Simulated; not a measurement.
# Antifluorite-type Li2O, size series (324 atoms) under strain: runs compared

Aim: relax antifluorite-type Li2O, size series (324 atoms), then change its volume and shape to read moduli from the stress.

Computed with an electronic-structure code: Kohn-Sham DFT, PBE, PAW (set soft_2), plane waves.

## (1) The cell as built

The cell holds 324 atoms: 108 O and 216 Li. Its edges and angles: a = 13.830 Å, b = 13.830 Å, c = 13.830 Å, α = 90.0°, β = 90.0°, γ = 90.0°. It derives from Li2O (antifluorite-type), repeated 3×3×3. Antifluorite-type Li2O (a = 4.61 Å), 3 x 3 x 3 conventional cells; every coordinate displaced by a Gaussian of 0.03 Å.

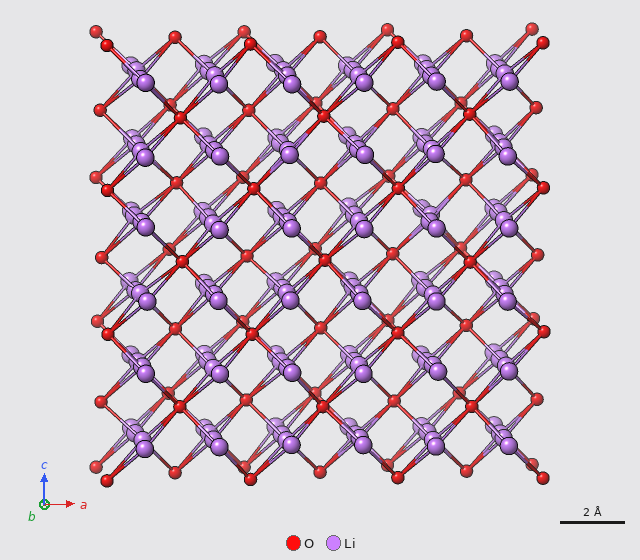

The cell as built. Drawn is a slice 8 Å thick, seen along the normal of the ac plane.

Limits known from the start: Sampling is at Γ alone.

## (2) The reference run

The reference is a single point at the end of the relaxation.

Every strained cell starts from the geometry of this run, and its atoms are relaxed with the cell held.

Its input, with most atom lines left out:

```yaml
crystal:
  lattice:
    - [13.87714, 8.0e-05, 7.0e-05]
    - [8.0e-05, 13.87724, 0.00038]
    - [7.0e-05, 0.00038, 13.87735]
  atoms:
    - { symbol: O, position: [5.0e-05, 0.99976, 0.9999] }
    - { symbol: Li, position: [0.08347, 0.08332, 0.08347] }
    - { symbol: Li, position: [0.25031, 0.24955, 0.24971] }
    - { symbol: O, position: [0.00012, 0.16635, 0.16654] }
    - { symbol: Li, position: [0.08362, 0.2498, 0.24986] }
    - { symbol: Li, position: [0.25024, 0.08297, 0.08349] }
    - { symbol: O, position: [0.16671, 0.99982, 0.16668] }
    [... atom lines 8 to 324 left out ...]
kpoints:
  mp_grid: { grid: [1, 1, 1] }
hamiltonian:
  xc: pbe
scf:
  occupations: { method: fixed }
output:
  forces: true
  stress: true
  populations: true
  dos:
    method: { smearing: { sigma: 0.08 } }
    de: 0.1
    projected: { site_lists: { Li: [Li], O: [O] } }
  eigenvalues: true
  write_density: true
  write_potential: true
  volumetric_format: npy
  elf: true
```

```
free energy per atom   : -326.6208 eV/atom
r.m.s. force component : 0.00609 eV/Å
pressure               : 0.01874 GPa
```

Filled and empty levels are parted by 4.98 eV at Γ alone; the mesh holds the band edges only if they fold onto it, so the gap at this level can be narrower or closed, while semilocal functionals tend to narrow gaps against experiment.

## (3) The runs

Each row is one run, on 4 threads of Arm Neoverse V2, shared host. The free energy is the program's total, comparable only between runs with the same functional, potentials and atoms.

```csv
run,atoms,outcome,"ionic steps, all passes",free energy (eV),time,host memory (GiB)
Single point at the start,324,converged,-,-105822.221,75 s,4.5
Cell and atoms relaxed,324,converged,4,-105825.144,5.1 min,4.5
Single point at the relaxed geometry,324,converged,-,-105825.144,3.5 min,4.9
Volume -3 %,324,converged,2,-105824.517,5.1 min,4.8
Volume +3 %,324,converged,2,-105824.590,5.3 min,5.0
Volume -6 %,324,converged,2,-105822.493,4.8 min,4.7
Volume +6 %,324,converged,2,-105823.020,5.4 min,5.1
Volume -10 %,324,converged,2,-105817.271,4.5 min,4.5
Stretched by 1 % along x,324,converged,2,-105824.972,5 min,4.9
Compressed by 1 % along x,324,converged,2,-105824.974,5.2 min,4.9
Sheared by 2 % in xy,324,converged,2,-105824.954,5.1 min,4.9
```

In some runs the program notes that it cut back its work space to fit the memory limit and the SCF threshold is loose for the stress.

## (4) Pressure against volume

Atoms are relaxed at each volume, in the scaled cell.

```csv
volume change (%),volume (Å³/atom),energy change (meV/atom),pressure (GPa),largest move on relaxing (Å),bonds,gap (eV)
-10,7.423,24.30,10.28,0.00,864,5.18
-6,7.753,8.18,5.56,0.00,864,5.10
-3,8.001,1.93,2.59,0.00,864,5.04
+0,8.248,0.00,0.02,-,864,4.98
+3,8.496,1.71,-2.20,0.00,864,4.92
+6,8.743,6.55,-4.12,0.00,864,4.82
```

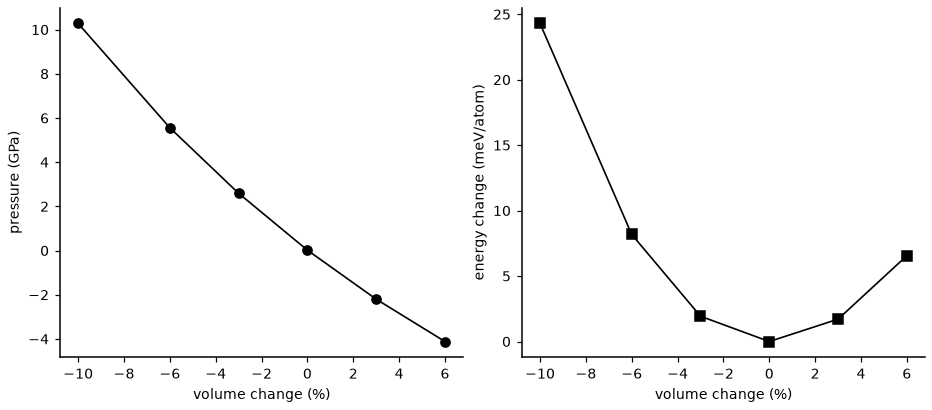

Pressure and energy against volume.

## (5) Uniaxial strain and shear

Stress (GPa, compression positive) less that of the relaxed cell, atoms relaxed:

```csv
strain,xx,yy,zz,xy,energy change (meV/atom)
stretched by 1 % along x,-2.002,-0.165,-0.165,0.000,0.53
compressed by 1 % along x,2.059,0.193,0.193,0.000,0.52
sheared by 2 % in xy,0.043,0.043,0.021,-1.105,0.59
```

## (6) What came out

The bulk modulus, from the slope of pressure against ln V over the three points nearest the relaxed volume, is 79.9 GPa; a quadratic over all points gives a pressure derivative of about 4.1. The gap goes from 5.18 eV at the smallest volume to 4.82 eV at the largest, -2.1 eV per unit of ln V by a straight line, on the run's k-points. In the Cartesian axes of the cell, finite differences give C11 = 203, C12 = 17.9, C13 = 17.9 and C66 = 55.3 GPa (the shear of 2 % is the engineering strain, εxy = 0.01). The mean of C11, C12 and C13, which equals the bulk modulus in a cubic or isotropic solid, is 79.6 GPa: it agrees with the bulk modulus within 10 %.

Caveats: Strains are finite and relaxations stop at the force tolerance of the input, which can leave moduli too stiff; they are those of a static cell at zero temperature. Volumes are changed with the cell's shape held, so in an anisotropic solid the modulus lies over the one under free hydrostatic load. The program notes that the SCF threshold of the relaxations is loose for the stress.

The DFT runs together took 50 min of wall time.

[Logs are printed without paths, hosts, clocks, repeated set-up lines and the standing remarks that a program may print on its own settings, such as how far it seeks lower states.]

[Hosts, paths, dates, database ids (printed as entryN), source tags and the programs' standing remarks are cut or masked in the printed files.]
